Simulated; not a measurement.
# RbCo3: a trial structure relaxed, part 3 of 4

Where does RbCo3 go from the start given, ReO3 type (Pm-3m, No. 221)?

DFT r2SCAN, scalar-relativistic, plane waves, PAW. The steps go on from the part before.

### Step 4. Relaxing cell and atoms (candidate A)

input.yaml reads:

```yaml
crystal:
  lattice:
    - [6.6784306626, 0.0, 0.0]
    - [0.0, 6.6784306626, 0.0]
    - [0.0, 0.0, 6.6784306626]
  atoms:
    - { symbol: Rb, position: [0.0, 0.0, 0.0] }
    - { symbol: Co, position: [0.5, 0.0, 0.0], spin: 2.7 }
    - { symbol: Co, position: [0.0, 0.5, 0.0], spin: 2.7 }
    - { symbol: Co, position: [0.0, 0.0, 0.5], spin: 2.7 }
basis:
  ecutwfc: 500
kpoints:
  mp_grid: { grid: [8, 8, 8] }
hamiltonian:
  xc: r2scan
scf:
  occupations: { method: gaussian, width: 0.1 }
output:
  forces: true
  stress: true
  eigenvalues: true
  populations: true
  write_density: true
  write_potential: true
  elf: true
  volumetric_format: npy
magnetization:
  spin_polarized: true
relax:
  adjacent_minimum: "off"
  f_tol: 0.01
  max_steps: 80
  cell: { stress_tol: 0.05 }
```

Command:

```sh
$ dft run input.yaml --threads 1 --pin off --max-ram 2560MiB --backend cpu --events-out ev --progress --plain --runs-dir out
```

What it wrote:

```text
Warning: RAYON_NUM_THREADS=1 ignored (pool sized by the plan → 1); use --threads N
Engine: dft, x86_64-unknown-linux-gnu
Pseudopotentials: kind: paw
Pseudopotential: Rb, paw, valence charge 9, recommended cutoff 500 eV (meta_gga), Rb.paw
Pseudopotential: Co, paw, valence charge 17, recommended cutoff 500 eV (meta_gga), Co.paw
Functional definition: r2SCAN
  parameter k0 = 0.174
  parameter k1 = 0.065
  parameter a1 = 4.9479
  exchange = r2scan_x(k0 = k0, k1 = k1, a1 = a1)
  correlation = r2scan_c
Crystal: 4 atoms, lattice volume = 297.868 Å³
Basis set: ecut = 500 eV, 7521 PW (Γ), exchange–correlation on 200×200×200 points (64 copies of the dense FFT grid, shifted against one another)
Bands: 41, of which v1, the nominal top of the filled ones, is band 30 counted from 1 (29 counted from 0)
Symmetry: 48 space group operations
Space group: Pm-3m (ITA 221), of the structure as read, at distance tolerance 6.7e-5 Å
Magnetic group: BNS 221.92 (UNI 1594), of the structure as read, at distance tolerance 6.7e-5 Å
k-points: 35 of 512
Non-local potential: Rb, projectors of the file, l = 0: 3, l = 1: 2, l = 2: 2
Non-local potential: Co, projectors of the file, l = 0: 3, l = 1: 2, l = 2: 3, l = 3: 1
PAW form: soft (Blöchl's): semilocal exchange-correlation on the pseudo side does not see the compensation charge
PAW frozen core: Rb, regenerated for the run's functional (the file was generated under x = pbe(κ = 0.804, μ = 0.2195149727645171), c = pbe(β = 0.06672455060314922))
PAW frozen core: Co, regenerated for the run's functional (the file was generated under x = pbe(κ = 0.804, μ = 0.2195149727645171), c = pbe(β = 0.06672455060314922))
PAW one-centre angular grid: Rb, 302 points (default); XC on 160 Gauss nodes
PAW one-centre angular grid: Co, 590 points (default); XC on 160 Gauss nodes
Initial density: superposition of atomic densities (chi_scale 0.1, normalization cell, long waves kept (reshape's long-wave potential 0.01 eV rms))
Starting moments: Σ|m| = 8.1 μB on 3 of 4 sites
Initial wavefunctions: pseudopotential atomic-orbital guess
Functional: x = r2scan, c = r2scan; τ floored in thin density (d = 2e-4 eV/Å³)
iter 1 solved again at ethr=9.95e-4 eV; its pass at ethr=3.10e-3 eV (dr2=5.97e-1 eV) is discarded
SCF iter   1: F=—  HF=-18656.405270 eV  |F-HF|=—  |Δ(HF+E_count)|=         —  Δρ=1.57e-2 (↑6.55e-3 ↓1.57e-2)  dr2=6.27e-1  dr2_τ=1.39e-2  dr2_m=2.35e-1  M=8.000 μB ∫|m|=8.385 μB  β_m=1.00  ethr=9.95e-4  ⟨swp⟩=2.1  Hψ=17814  notcnv=0
Mixer restart at iter 1: flushing history
preconditioner: auto → none  [metal: Δε(μ)=0.000 eV  Ē_g=5.947 eV  σ=0.100 eV  W_gap=0.00  n_scr=32 (ndim 8)  ℏωp=12.5 eV  f_vac=0.388  D(μ)=56.60/eV (n_scr^D=1020)  sad-step TF]
SCF iter   2: F=—  HF=-18657.439963 eV  |F-HF|=—  |Δ(HF+E_count)|=         —  Δρ=2.54e-2 (↑5.96e-3 ↓2.54e-2)  dr2=1.01e0  dr2_τ=1.56e-2  dr2_m=2.97e-1  M=8.000 μB ∫|m|=8.451 μB  β_m=1.00  ethr=9.95e-4  ⟨swp⟩=2.8  Hψ=5190  notcnv=0  defer=81
Mixer restart at iter 2: flushing history
SCF iter   3: F=—  HF=-18658.576509 eV  |F-HF|=—  |Δ(HF+E_count)|=    1.14e0  Δρ=1.56e-2 (↑9.60e-3 ↓1.56e-2)  dr2=4.80e-1  dr2_τ=8.47e-3  dr2_m=3.38e-2  M=8.000 μB ∫|m|=8.423 μB  β_m=1.00  ethr=9.95e-4  ⟨swp⟩=2.9  Hψ=6450  notcnv=0  defer=160  κ⁻¹=1.0e0(r=1)
SCF iter   4: F=—  HF=-18659.635469 eV  |F-HF|=—  |Δ(HF+E_count)|=    1.06e0  Δρ=7.88e-3 (↑7.88e-3 ↓6.36e-3)  dr2=1.31e-1  dr2_τ=4.72e-3  dr2_m=7.44e-3  M=8.000 μB ∫|m|=8.317 μB  β_m=1.00  ethr=7.99e-4  ⟨swp⟩=3.3  Hψ=5060  notcnv=0  defer=162  κ⁻¹=2.5e-1(r=2)
SCF iter   5: F=—  HF=-18660.130521 eV  |F-HF|=—  |Δ(HF+E_count)|=         —  Δρ=4.08e-3 (↑3.58e-3 ↓4.08e-3)  dr2=4.21e-2  dr2_τ=1.28e-3  dr2_m=1.07e-2  M=8.000 μB ∫|m|=8.225 μB  β_m=1.00  ethr=2.19e-4  ⟨swp⟩=3.0  Hψ=5332  notcnv=0  defer=159
Mixer restart at iter 5: flushing history
[... 39 lines left out ...]
an SCF from ferrimagnetic starting moments (0.00, 2.70, 2.70, -2.70 Bohr magnetons, atom by atom) was not made, so that it is not known whether that order lies lower: the deck asks for what bars it, or types moments that do (magnetization.spin_polarized, in the input reference, names some of the keys), or the run goes by scf.lower_state_search: light, the default, which as a rule tries one only behind a close that has lost an order of both signs, or on which an open d or half-filled 4f shell of a PAW file has lost a moment that was set nearer to Hund's than to what is left; or, under a Hubbard U, one that names an f shell that the input leaves bare beside given moments, or a larger moment for a shell of low spin that is given one. standard, with a start from the atoms, tries one behind each close (in a relaxation, ahead of its steps or at their end). To set out from that order, type those moments (crystal.atoms[].spin; where shells were raised to Hund's moment, beside crystal.symmetry.detect: false) under scf.lower_state_search: light. The bands of the close that named these starting moments, or of the one ahead of a search that led to it (under cold or Methfessel-Paxton smearing those of the Gaussian ahead of it) read a cost of +84.77 meV for the turn to them, carried on from a small turn (+84.77 by the pairs of d shells alone)
SCF converged after 17 iterations
Stability not checked: this state was not tested for a lower state beside it, because the mixer in use, unlike msr1, does not test its closes by its own steps (another_mixer; see scf.mixing.algorithm and scf.lower_state_search)
Magnetization: 8.0000 μB (34.0000 up, 26.0000 down)
Absolute magnetization: 8.0141 μB (∫|ρ↑−ρ↓|, with the PAW one-centre terms)
Spin contamination: 0.0287 ħ² per cell (⟨S²⟩ above its minimum at these occupations)
Per-site moments (μB) at R_I (Å): [(0.05152185998700357, 1.3203933205485976), (2.407867386099103, 1.3203933205485976), (2.407867386099105, 1.3203933205485976), (2.407867386099105, 1.3203933205485976)]
Free energy (F): -18660.654460 eV
Harris-Foulkes:  -18660.654460 eV  (|F-HF|=7.28e-12)
Internal energy: -18660.634482 eV  (E = F + TS)
E sigma→0 (E₀):  -18660.644471 eV
Entropy (-TS):   -0.019978 eV (-4.995 meV/atom)
Fermi energy:    0.372213 eV
--- Per-component energies (eV) ---
  E_band       = -1796.778706
  E_kinetic    = 1541.376405
  E_local      = -16885.449709  (includes V_loc(G=0)·N_el)
  E_nonlocal   = 1600.718266
  E_hartree    = 7169.497958
  E_xc         = -575.948589
  E_vxc        = -812.246274  (∫ρ·V_xc dr)
  E_paw        = -7249.764921  (= ΣΔE_a)
  E_vpaw       = -1633.363023  (= ΣTr[D̂ρ^β])
  E_aug_tail   = 0.000106  (compensation charges beyond the density's cutoff)
  E_vtau       = 53.189647  (kinetic-family band-sum trace: ∫τ·v_τ [+ j·A + Jᵃ·Aᵃ] dr)
  E_ewald      = -4260.031452
  E_core_change = -1.032546  (= ΣΔE_core)
  E_smearing   = -0.019978  (= −TS)
  E_closure    = -0.000000  (closes the sum)
  Σ components = -18660.654460   (vs F -18660.654460, Δ=0.00e0)
--- Forces (eV/Å), atoms counted from 1 ---
  atom   1  Rb    -0.00000000     0.00000000    -0.00000000
  atom   2  Co     0.00000000    -0.00000000     0.00000000
  atom   3  Co    -0.00000000    -0.00000000    -0.00000000
  atom   4  Co     0.00000000    -0.00000000    -0.00000000
  max |Σ_I F_I| component: 4.53e-28 eV/Å
--- Stress (GPa, compression-positive) ---
       -0.033544      -0.000000      -0.000000
       -0.000000      -0.033544       0.000000
       -0.000000       0.000000      -0.033544
  P = ⅓ Tr σ = -0.0335 GPa (-0.335 kbar)
--- Band table (eV; the first three rows and the last of 70) ---
[... 4 lines left out ...]
--- Relaxed structure (4 steps of the walk, 4 accepted, 1 SCFs on fresh bases) ---
  F+E_penalty+E_count = -18660.65445999 eV   max|allowed force component| = 1.898e-28 eV/Å   (the final SCF, on the basis selected at the relaxed cell)
  cell:  # Å, volume = 262.3784 Å³
    - [6.401907008720474, -1.2037062152420224e-34, -1.6691392851356043e-33]
    - [-1.2037062152420224e-34, 6.401907008720474, 0.0]
    - [-1.6691392851356043e-33, 0.0, 6.401907008720474]
  atoms:
    - { symbol: Rb, position: [-1.4419030694086473e-35, 3.003964747938399e-36, 6.007929521116938e-37] }
    - { symbol: Co, position: [0.49999999999999994, -5.4071365401937144e-36, -6.007929364884982e-37] }
    - { symbol: Co, position: [2.2830132024177343e-35, 0.49999999999999994, -3.0039647358778606e-36] }
    - { symbol: Co, position: [2.643488968533124e-35, -3.003964731685742e-36, 0.49999999999999994] }
--- Löwdin populations: 4 sites ---
  site symbol       q [e]    m [muB]
     0     Rb      8.6583    -0.0506
     1     Co     17.0127     2.6977
     2     Co     17.0127     2.6977
     3     Co     17.0127     2.6977
  spilling = 0.005062 (of n_electrons = 60.000000)
```

Wall time 8.2 min (1 thread of Intel Xeon 6975P-C (Granite Rapids), shared host); peak memory 1.8 GiB.

Step by step:

```csv
step,energy from step 1 (eV/cell),largest force component (eV/Å),pressure (GPa),volume (Å³)
1,0.0000,0.0000,-0.26,297.87
2,-0.0063,0.0000,-0.24,294.39
3,-0.0421,0.0000,0.07,254.52
4,-0.0415,0.0000,-0.01,262.38
5,-0.0355,0.0000,-0.03,262.38
```

Step 1 is the start. Step 5 repeats the geometry before it on a plane-wave basis chosen anew for that cell, so its energy need not be comparable with the rows above.

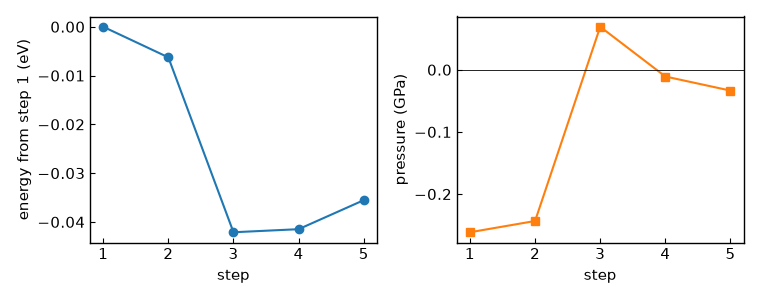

Energy and pressure along the relaxation.

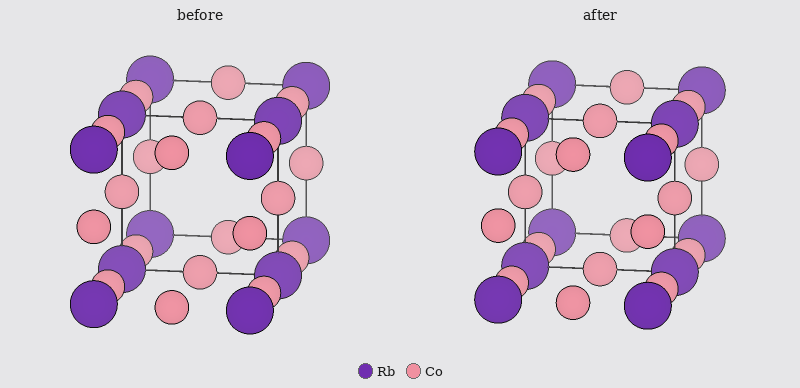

Before and after, at one scale.

|  | before | after | change |
| --- | --- | --- | --- |
| a (Å) | 6.678 | 6.402 | -4.1 % |
| b (Å) | 6.678 | 6.402 | -4.1 % |
| c (Å) | 6.678 | 6.402 | -4.1 % |
| volume (Å³/atom) | 74.47 | 65.59 | -11.9 % |
| shortest distance (Å) | 3.339 | 3.201 | -4.1 % |
| space group (0.01 Å) | Pm-3m | Pm-3m | same |

The run keeps the 48 symmetry operations of the start, so it could not have lowered the symmetry.

Per atom:

```
atom  moment in the atom's sphere (μB)  Löwdin electrons
 Rb1                              0.05              8.66
 Co2                              2.41             17.01
 Co3                              2.41             17.01
 Co4                              2.41             17.01
```

The Löwdin counts miss 0.30 of the 60 electrons, which the atomic orbitals do not span, so they are no charges.

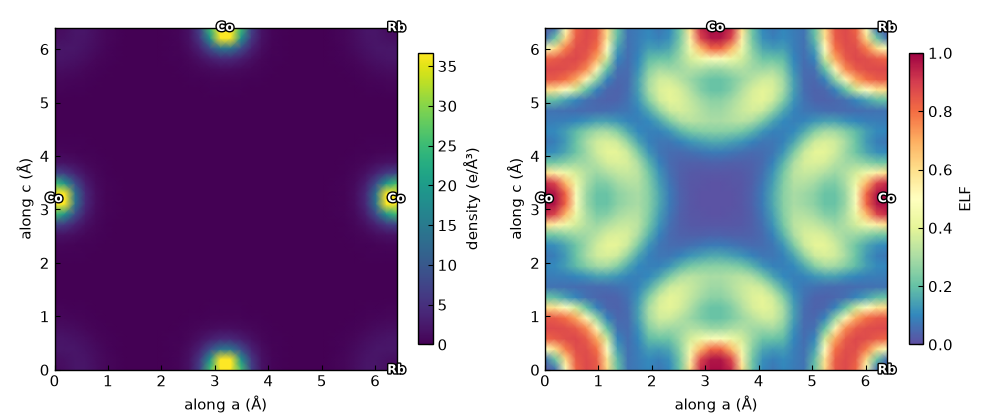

Density (left) and ELF (right) in a lattice plane of the grid's cell (edges 6.40 and 6.40 Å, at 0.000 of the third edge), which holds Rb and Co. Only atoms in the plane are labelled; the density scale stops at 36.66 e/Å³. Both are smooth fields of the valence electrons: close to the nuclei they are not physical.

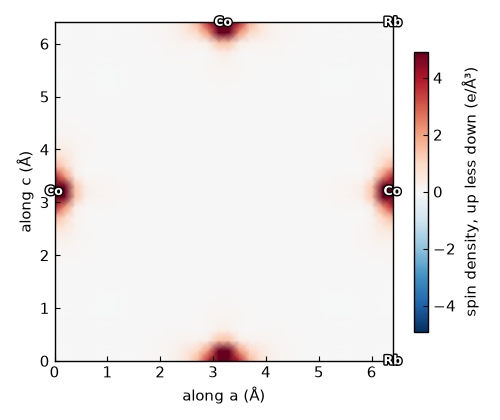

Spin density in a lattice plane of the grid's cell (edges 6.40 and 6.40 Å, at 0.000 of the third edge), which holds Rb and Co.

(Part 3 of 4 ends here.)
